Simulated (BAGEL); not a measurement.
# HF/def2-SVP (density fitting with cc-pvqz-jkfit) run of C3H9Ga (trimethylgallium (TMGa))

What is the energy change on altering one bond length of C3H9Ga (trimethylgallium (TMGa)) at HF/def2-SVP (density fitting with cc-pvqz-jkfit)? 

The results are computed with BAGEL 1.2.2.

4 further runs of the same task are left out: 3 that didn't finish, 1 set aside as unsound or not needed.

## 1. The system as given

C3H9Ga: 13 atoms, total charge 0, spin state singlet. As SMILES, `C[Ga](C)C`. The coordinates come from a PBE0-D4/def2-TZVP relaxation.

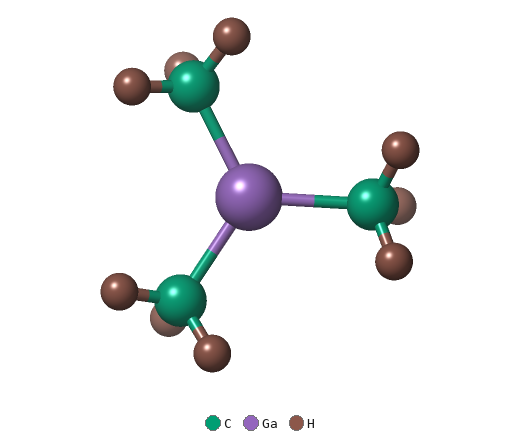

Viewed from a chosen angle; carbon teal, gallium purple, hydrogen brown.

## 2. The energy at HF/def2-SVP (density fitting with cc-pvqz-jkfit)

Contents of calc.json:

```json
{ "bagel" : [

{
  "title" : "molecule",
  "basis" : "svp",
  "df_basis" : "cc-pvqz-jkfit",
  "angstrom" : true,
  "geometry" : [
    { "atom" : "C", "xyz" : [      -0.386610,       1.662740,      -0.990030 ] },
    { "atom" : "Ga", "xyz" : [       0.030950,      -0.015220,      -0.033330 ] },
    { "atom" : "C", "xyz" : [       1.404300,      -0.017040,       1.387570 ] },
    { "atom" : "C", "xyz" : [      -0.984810,      -1.662120,      -0.433110 ] },
    { "atom" : "H", "xyz" : [       0.495980,       2.295540,      -1.105570 ] },
    { "atom" : "H", "xyz" : [      -1.118900,       2.235600,      -0.410630 ] },
    { "atom" : "H", "xyz" : [      -0.822360,       1.479540,      -1.974110 ] },
    { "atom" : "H", "xyz" : [       2.207150,       0.693340,       1.179140 ] },
    { "atom" : "H", "xyz" : [       1.838150,      -1.007150,       1.540450 ] },
    { "atom" : "H", "xyz" : [       0.944020,       0.286540,       2.334210 ] },
    { "atom" : "H", "xyz" : [      -1.317660,      -1.695390,      -1.472580 ] },
    { "atom" : "H", "xyz" : [      -1.882270,      -1.692900,       0.194460 ] },
    { "atom" : "H", "xyz" : [      -0.407960,      -2.563490,      -0.216480 ] }
  ]
},

{
  "title" : "hf"
},

{
  "title" : "print",
  "file" : "orbitals.molden",
  "orbitals" : true
}

]}
```

The run is started by

```sh
BAGEL_NUM_THREADS=1 BAGEL calc.json > calc.out
```

Output:

```text
* using 1 threads per process

  ===============================================================
  ===============================================================

  *** Geometry ***

  { "atom" : "C", "xyz" : [     -0.730587,      3.142123,     -1.870886 ] },
  { "atom" : "Ga", "xyz" : [      0.058487,     -0.028762,     -0.062985 ] },
  { "atom" : "C", "xyz" : [      2.653742,     -0.032201,      2.622127 ] },
  { "atom" : "C", "xyz" : [     -1.861021,     -3.140952,     -0.818459 ] },
  { "atom" : "H", "xyz" : [      0.937266,      4.337942,     -2.089225 ] },
  { "atom" : "H", "xyz" : [     -2.114415,      4.224672,     -0.775978 ] },
  { "atom" : "H", "xyz" : [     -1.554035,      2.795925,     -3.730527 ] },
  { "atom" : "H", "xyz" : [      4.170909,      1.310223,      2.228252 ] },
  { "atom" : "H", "xyz" : [      3.473600,     -1.903238,      2.911029 ] },
  { "atom" : "H", "xyz" : [      1.783939,      0.541482,      4.411018 ] },
  { "atom" : "H", "xyz" : [     -2.490017,     -3.203823,     -2.782773 ] },
  { "atom" : "H", "xyz" : [     -3.556975,     -3.199117,      0.367476 ] },
  { "atom" : "H", "xyz" : [     -0.770933,     -4.844294,     -0.409088 ] },

  Number of auxiliary basis functions:      995

  Since a DF basis is specified, we compute 2- and 3-index integrals:
    o Being stored without compression. Storage requirement is 0.113 GB

  Number of basis functions:      119
  Number of electrons      :       58

    * METHOD: MOLECULE                             0.72

  *** RHF ***

  === Nuclear Repulsion ===
   270.3590132112

      * DIIS with orbital gradients will be used.

  === RHF iteration (svp) ===
      0      -2041.55498807          0.01411773           0.21
      1      -2041.72605825          0.00613312           0.21
      2      -2041.75773037          0.00110222           0.21
      3      -2041.75922447          0.00045815           0.21
      4      -2041.75938638          0.00004928           0.21
      5      -2041.75939144          0.00001089           0.20
      6      -2041.75939162          0.00000220           0.21
      7      -2041.75939163          0.00000041           0.21
      8      -2041.75939163          0.00000016           0.20
      9      -2041.75939163          0.00000003           0.20
     10      -2041.75939163          0.00000002           0.20
     11      -2041.75939163          0.00000000           0.21
    * SCF iteration converged.

    * Permanent dipole moment:
           (    0.009472,    -0.004419,    -0.010113) a.u.

    * METHOD: HF                                   2.87

    * METHOD: PRINT                                0.02

  ===============================================================
```

Wall time 3.9 s (1 thread of AMD EPYC 9R45 (Zen 5), shared host); peak memory 0.35 GiB.

## 3. The distorted shape

Contents of job.json:

```json
{ "bagel": [

{
  "title": "molecule",
  "basis": "svp",
  "df_basis": "cc-pvqz-jkfit",
  "angstrom": true,
  "geometry": [
    { "atom": "C", "xyz": [   -0.251975,    1.667358,   -1.084177 ] },
    { "atom": "Ga", "xyz": [    0.165585,   -0.010602,   -0.127477 ] },
    { "atom": "C", "xyz": [    1.538935,   -0.012422,    1.293423 ] },
    { "atom": "C", "xyz": [   -0.850175,   -1.657502,   -0.527257 ] },
    { "atom": "H", "xyz": [    0.630615,    2.300158,   -1.199717 ] },
    { "atom": "H", "xyz": [   -0.984265,    2.240218,   -0.504777 ] },
    { "atom": "H", "xyz": [   -0.687725,    1.484158,   -2.068257 ] },
    { "atom": "H", "xyz": [    2.341785,    0.697958,    1.084993 ] },
    { "atom": "H", "xyz": [    1.972785,   -1.002532,    1.446303 ] },
    { "atom": "H", "xyz": [    1.078655,    0.291158,    2.240063 ] },
    { "atom": "H", "xyz": [   -1.183025,   -1.690772,   -1.566727 ] },
    { "atom": "H", "xyz": [   -1.882270,   -1.692900,    0.194460 ] },
    { "atom": "H", "xyz": [   -0.273325,   -2.558872,   -0.310627 ] }
  ]
},
{
  "title": "hf"
},
{
  "title": "print",
  "file": "orbitals.molden",
  "orbitals": true
}

]}
```

The run is started by

```sh
BAGEL_NUM_THREADS=1 BAGEL job.json > job.out
```

Output:

```text
* using 1 threads per process

  ===============================================================
  ===============================================================

  *** Geometry ***

  { "atom" : "C", "xyz" : [     -0.476164,      3.150850,     -2.048798 ] },
  { "atom" : "Ga", "xyz" : [      0.312910,     -0.020035,     -0.240897 ] },
  { "atom" : "C", "xyz" : [      2.908166,     -0.023474,      2.444215 ] },
  { "atom" : "C", "xyz" : [     -1.606598,     -3.132225,     -0.996371 ] },
  { "atom" : "H", "xyz" : [      1.191690,      4.346669,     -2.267137 ] },
  { "atom" : "H", "xyz" : [     -1.859991,      4.233398,     -0.953890 ] },
  { "atom" : "H", "xyz" : [     -1.299612,      2.804652,     -3.908439 ] },
  { "atom" : "H", "xyz" : [      4.425332,      1.318949,      2.050340 ] },
  { "atom" : "H", "xyz" : [      3.728023,     -1.894511,      2.733117 ] },
  { "atom" : "H", "xyz" : [      2.038363,      0.550209,      4.233106 ] },
  { "atom" : "H", "xyz" : [     -2.235593,     -3.195096,     -2.960685 ] },
  { "atom" : "H", "xyz" : [     -3.556975,     -3.199117,      0.367476 ] },
  { "atom" : "H", "xyz" : [     -0.516509,     -4.835567,     -0.587000 ] },

  Number of auxiliary basis functions:      995

  Since a DF basis is specified, we compute 2- and 3-index integrals:
    o Being stored without compression. Storage requirement is 0.113 GB

  Number of basis functions:      119
  Number of electrons      :       58

    * METHOD: MOLECULE                             0.74

  *** RHF ***

  === Nuclear Repulsion ===
   269.6114083964

      * DIIS with orbital gradients will be used.

  === RHF iteration (svp) ===
      0      -2041.54539002          0.01385693           0.21
      1      -2041.71313602          0.00610018           0.21
      2      -2041.74485441          0.00109827           0.20
      3      -2041.74639601          0.00044164           0.20
      4      -2041.74654817          0.00005148           0.21
      5      -2041.74655382          0.00001246           0.20
      6      -2041.74655407          0.00000331           0.20
      7      -2041.74655409          0.00000117           0.20
      8      -2041.74655409          0.00000035           0.21
      9      -2041.74655409          0.00000012           0.21
     10      -2041.74655409          0.00000005           0.21
     11      -2041.74655409          0.00000002           0.21
     12      -2041.74655409          0.00000000           0.21
    * SCF iteration converged.

    * Permanent dipole moment:
           (   -0.044905,    -0.013506,     0.022820) a.u.

    * METHOD: HF                                   3.06

    * METHOD: PRINT                                0.02

  ===============================================================
```

Run time: 4.2 s. Hardware: 1 thread of AMD EPYC 9R45 (Zen 5), shared host; peak memory 0.35 GiB.

## 4. Results

At HF/def2-SVP (density fitting with cc-pvqz-jkfit):

```
                                                          quantity           value
                                         first shape: total energy  -2041.75939 Eh
                                        first shape: dipole moment          0.04 D
                                          first shape: HOMO energy       -10.35 eV
                                          first shape: LUMO energy         2.38 eV
                                        first shape: HOMO–LUMO gap        12.73 eV
                                     distorted shape: total energy  -2041.74655 Eh
                                    distorted shape: dipole moment          0.13 D
                                      distorted shape: HOMO energy       -10.36 eV
                                      distorted shape: LUMO energy         2.36 eV
                                    distorted shape: HOMO–LUMO gap        12.72 eV
energy change with the C4–H12 bond stretched from 1.096 to 1.260 Å        0.349 eV
```

What this shows: With the C4–H12 bond stretched from 1.096 to 1.260 Å the energy rises by 0.35 eV (33.7 kJ/mol). The first shape isn't relaxed at this level, so the change isn't measured from a minimum.
